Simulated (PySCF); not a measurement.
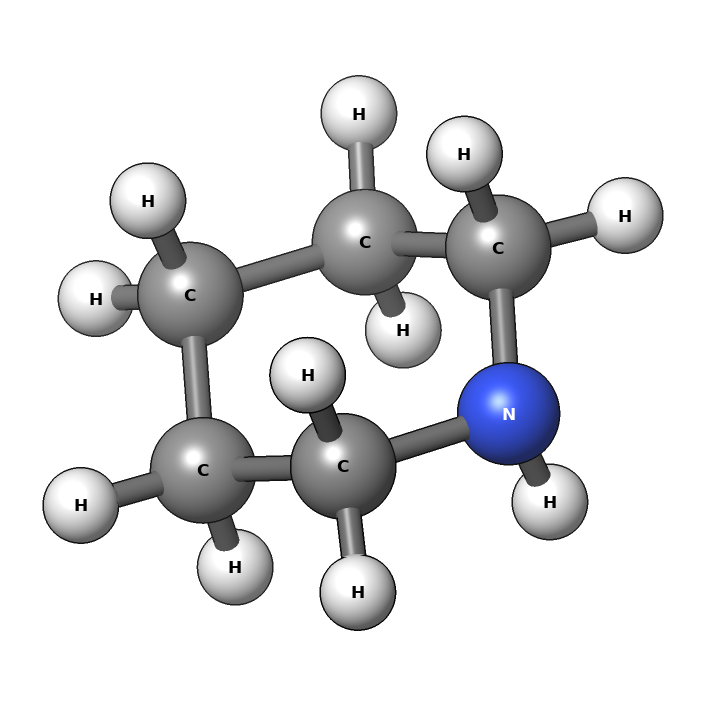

Ball-and-stick drawing of a structure.

The computed structure is the end point of a GFN2-xTB optimisation. No frequency run is at hand to confirm it as a minimum.

What does the picture show?

The molecule is C₅H₁₁N. Its SMILES string is `C1CCNCC1`. Independent rings (smallest set): 1 of 6 members. Among its groups: secondary amine. This geometry has Cs symmetry. Coordination: 5 C tetrahedral; 1 N trigonal pyramidal.

More results for the same structure follow; atom numbers are the same in all pictures, views and colours differ.

## Shape

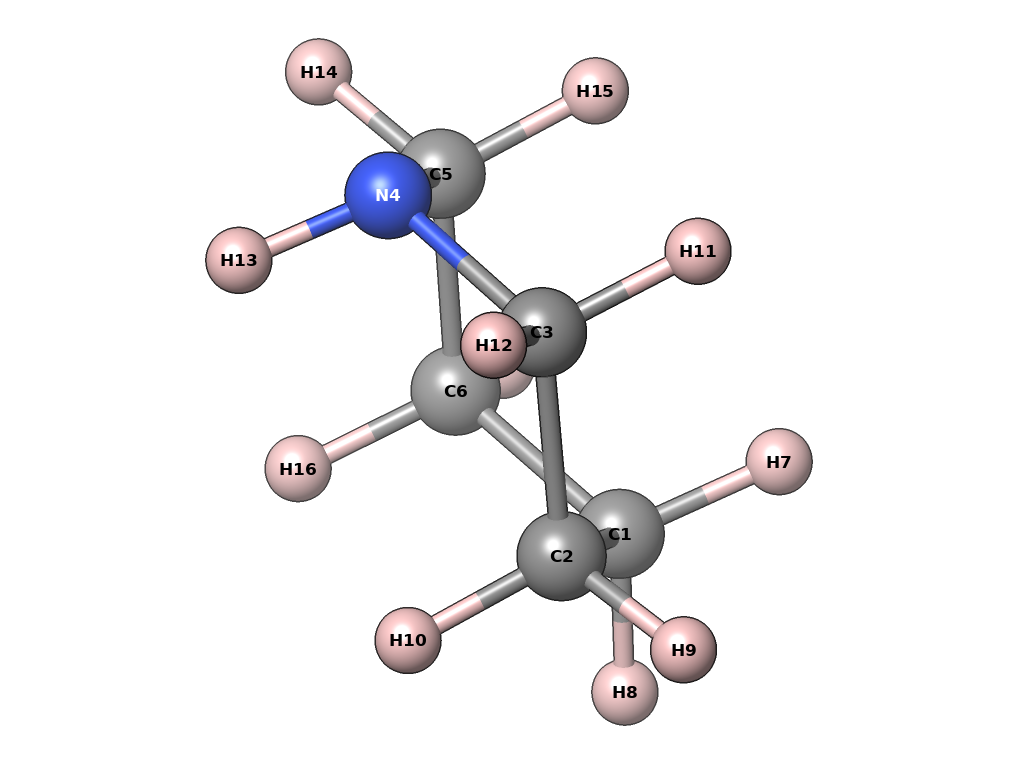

C1 lies behind C2. The molecule seen a little off the C2–C1 bond, C2 in front. Atoms fade into the background with distance from the viewer. No frequency run is at hand to confirm it as a minimum.

> What is the torsion angle C3–C2–C1–C6? The sign is positive where the front bond must turn clockwise to cover the back bond.

−55°, synclinal (gauche). The bonds about C2–C1 are staggered.

## NMR shielding

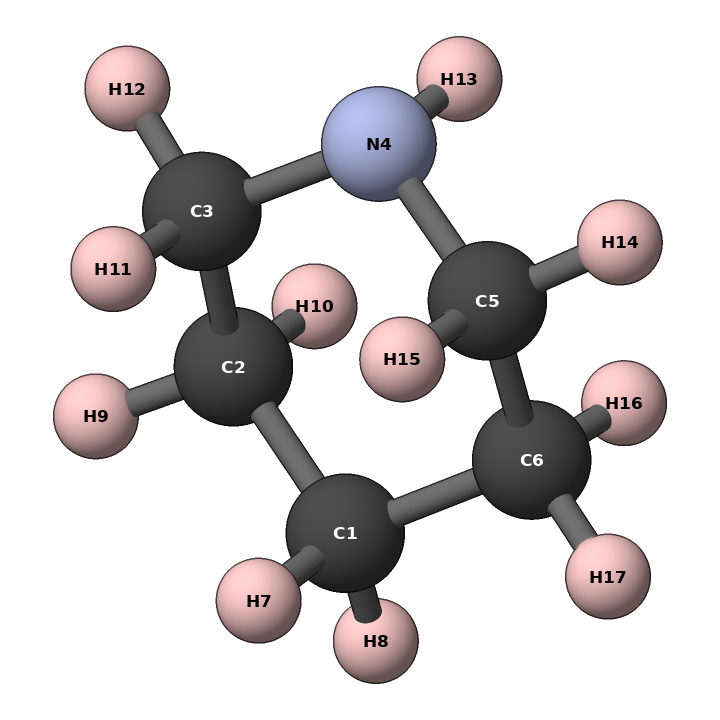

No frequency run is at hand to confirm it as a minimum. Level of theory: GIAO PBE0/pcSseg-1 NMR shielding, non-relativistic, gas phase (PySCF 2.14.0). Principal shieldings σ11 ≤ σ22 ≤ σ33, span Ω = σ33 − σ11, skew κ = 3(σiso − σ22)/Ω.

> Which C atom has the most anisotropic shielding?

C3, C5, with a span of 32 ppm.

Give the shielding tensors of the C atoms.

```csv
atom,σ11,σ22,σ33,σiso,Ω,κ
C1,152.6,156.8,163.0,157.5,10.3,0.19
"C2, C6",140.4,155.3,165.5,153.7,25.2,−0.19
"C3, C5",120.7,130.7,153.1,134.8,32.4,0.39
```

Shieldings and span in ppm.

## Ring current

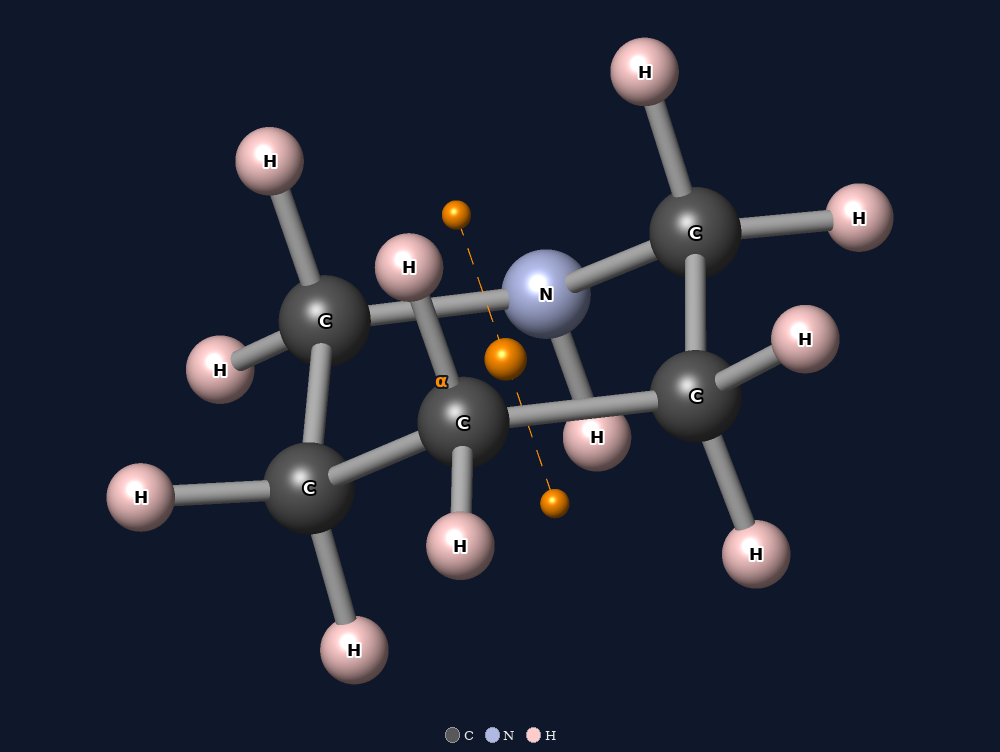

The small points mark where nucleus-independent chemical shifts (NICS) were computed: at the centre of each lettered ring and 1 Å above and below it. No frequency run is at hand to confirm it as a minimum. Method: GIAO PBE0/pcSseg-1 NMR shielding, non-relativistic, gas phase (PySCF 2.14.0).

Give NICS(0), NICS(1) and the out-of-plane component NICS(1)zz for each ring (means of the two sides).

```
ring  members  NICS(0)  NICS(1)  NICS(1)zz
   α      C5N     −0.7     −1.6        3.4
```

Values in ppm.

> What do the values say about the ring currents?

Ring α: weak, as in a non-aromatic ring. NICS is one index among several.

## Dipole moment

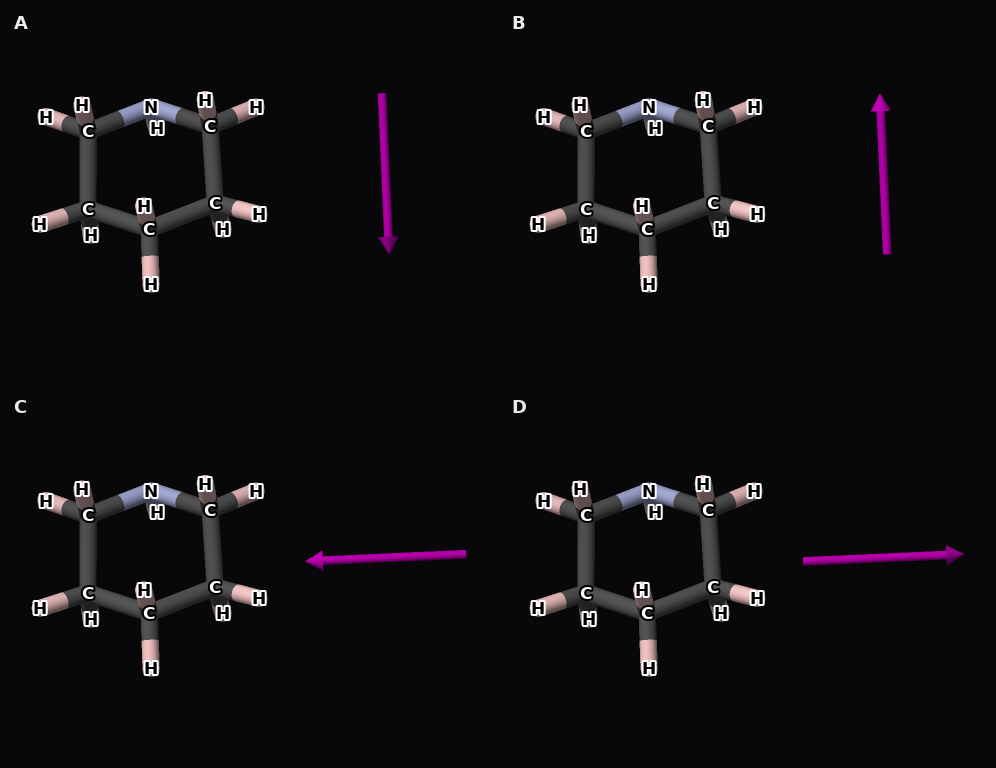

The same molecule four times, each with an arrow. No frequency run is at hand to confirm it as a minimum. Level of theory: PBE0/pcSseg-1, gas phase (PySCF 2.14.0).

> Which arrow points along the dipole moment, from the negative to the positive end?

A. The dipole moment is 1.20 D.

## Quadrupole coupling

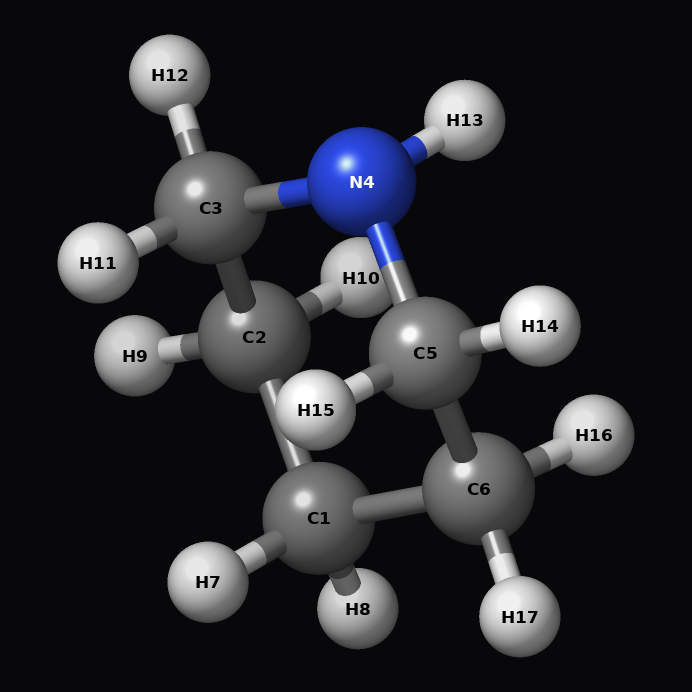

No frequency run is at hand to confirm it as a minimum. Electric field gradients from the ground-state density, PBE0/pcSseg-1 (PySCF 2.14.0), non-relativistic apart from any core potentials.

Give the largest field-gradient component, the quadrupole coupling constant and the asymmetry for 14N at N4 (Q = 20.44 mb).

```json
{"atom": "N4", "V_zz (a.u.)": "−1.218", "e²qQ/h (MHz)": "−5.85", "η": "0.05"}
```

Time and hardware: the PBE0/pcSseg-1 NMR shielding run behind this (17 atoms in its input) took 19 s on one thread (processor not recorded).
